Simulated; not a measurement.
## Electronic structure of C2H6BrSi (doublet) in real space

The calculation's input:

```
basis:
  gaussian: {orbitals: def2-TZVPD}
crystal:
  periodic: [false, false, false]
  atoms:
    - symbol: C
      position_ang: [1.329094, 1.114284, 0.555237]
    - symbol: C
      position_ang: [1.052611, -0.404944, 0.636438]
    - symbol: Br
      position_ang: [-1.368362, -0.187812, -1.770222]
    - symbol: Si
      position_ang: [0.541930, -1.188145, -1.031308]
    - symbol: H
      position_ang: [0.424608, 1.667396, 0.233994]
    - symbol: H
      position_ang: [1.957462, -0.956268, 0.975926]
    - symbol: H
      position_ang: [1.640198, 1.513530, 1.543402]
    - symbol: H
      position_ang: [2.137170, 1.343753, -0.168787]
    - symbol: H
      position_ang: [1.597302, -0.924220, -2.081974]
    - symbol: H
      position_ang: [0.255378, -0.624125, 1.377075]
magnetization: {spin_polarized: true, initial_magnetization: 1}
hamiltonian: {xc: pbe0}
output: {forces: true, orbitals: {seedname: orbitals}}
```

Command:

```sh
dft run input.yaml --threads 2 --pin off --max-ram 4350MiB --events-out events.jsonl --progress --plain --runs-dir runs
```

Geometry: BLYP-D3(BJ)/def2-SVP.

The calculation used isolated molecule in a Gaussian basis; Kohn-Sham density functional theory, functional PBE0.

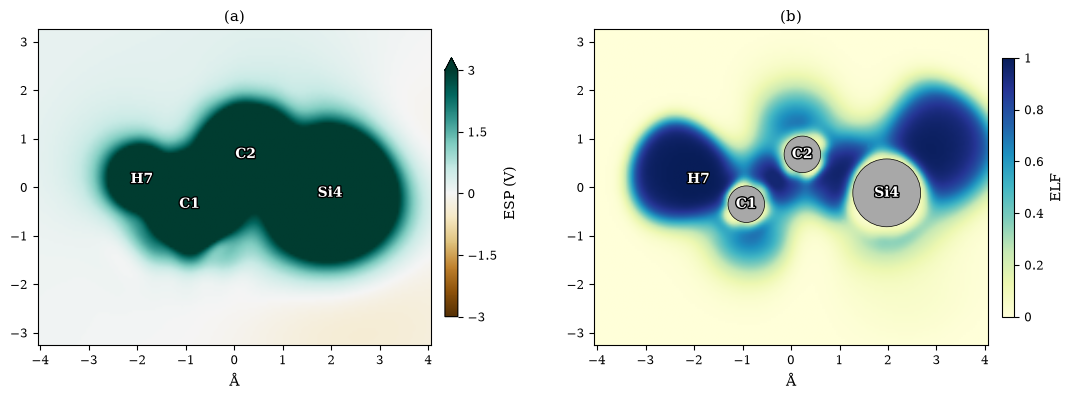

Figure 1. (a) molecular electrostatic potential; (b) electron localisation function on the plane of atoms C2, C1 and H7. Grey discs cover the atomic cores in the ELF map.

**Interpret the plot.**

The section cuts through C, Si and H sites. C–C (1.55 Å): the ELF peaks at about 0.95 between the atoms; localised, covalent bonding. C–Si (1.91 Å): the ELF peaks at about 0.95 between the atoms, as expected for a covalent bond. C–H (1.11 Å): the ELF climbs to about 1 towards the hydrogen, as it does in any bond to H: an ordinary covalent bond to hydrogen. The ELF also peaks beside Si4, away from the bonds: non-bonding electrons, paired or unpaired. In this plane, outside the dense part of the molecule, the potential is most negative (−0.4 V) near Br3, which lies off the plane.

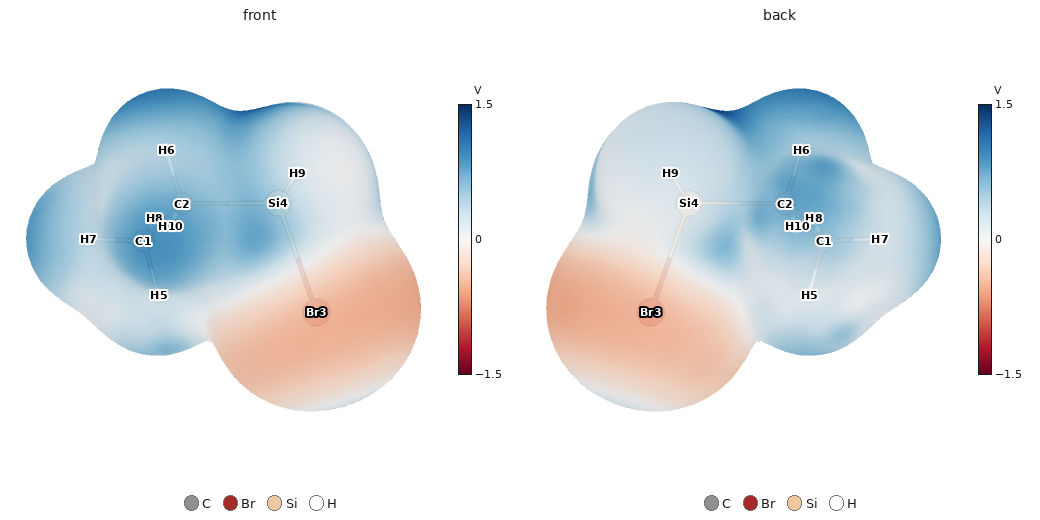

Figure 2. The molecular electrostatic potential painted on the density surface at 0.002 e/bohr³, seen from the front and from behind; the colour scale runs from red (negative) to blue (positive).

**Where is the surface potential most negative and most positive?**

The most negative region (about −0.5 V) lies over Br3, the most positive (about +1.3 V) over Si4. Br3 shows a σ-hole: about +0.2 V at the tip opposite its bond, against about −0.4 V on its flanks.

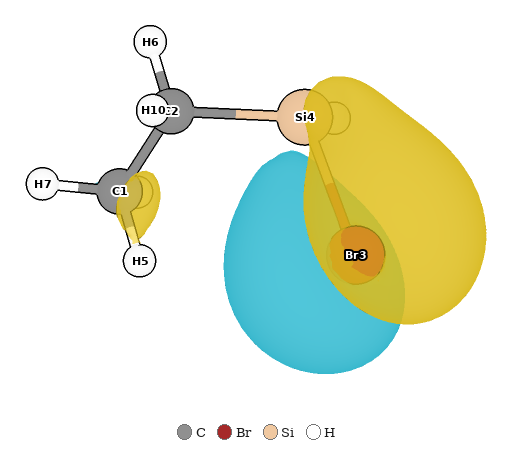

Figure 3. The HOMO−1 (β) at ±0.08 Å⁻³ᐟ² (yellow and cyan are the two phases), seen across its widest extent.

**Describe this orbital and give its energy.**

Its weight (Hirshfeld) is mainly on Br3 (about 90 %); largely a lone pair of Br3. Its energy is −8.56 eV.

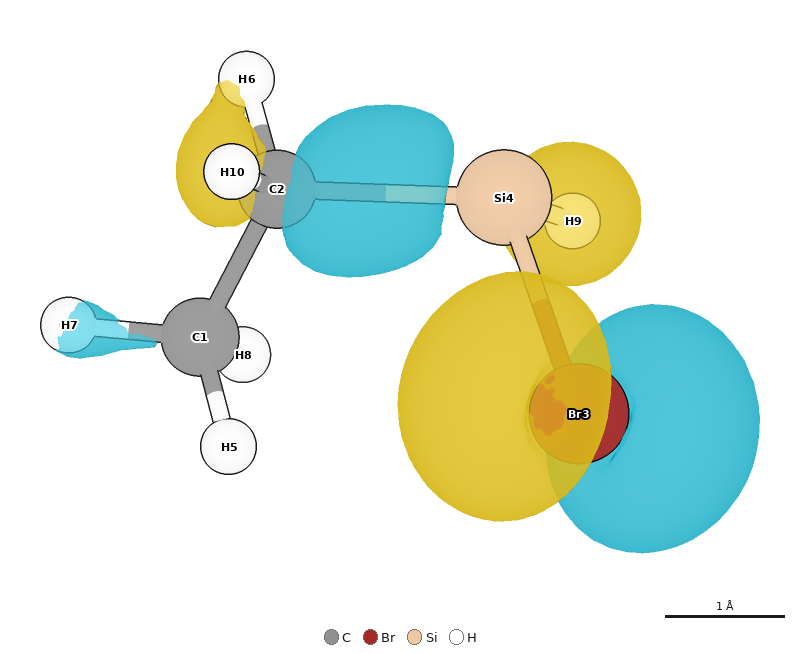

Figure 4. The HOMO (β) at ±0.15 Å⁻³ᐟ² (yellow and cyan are the two phases), seen at a tilt.

**Where does this orbital lie, and at what energy?**

Its weight (Hirshfeld) is mainly on Br3 (about 65 %), Si4 (about 10 %), C2 (about 10 %) and H9 (about 5 %). Its energy is −8.14 eV.

The run behind this (10 atoms in its input) took 11 s (wall time) on 2 threads of Arm Neoverse V2. The host was shared with other jobs. The program was a development build.
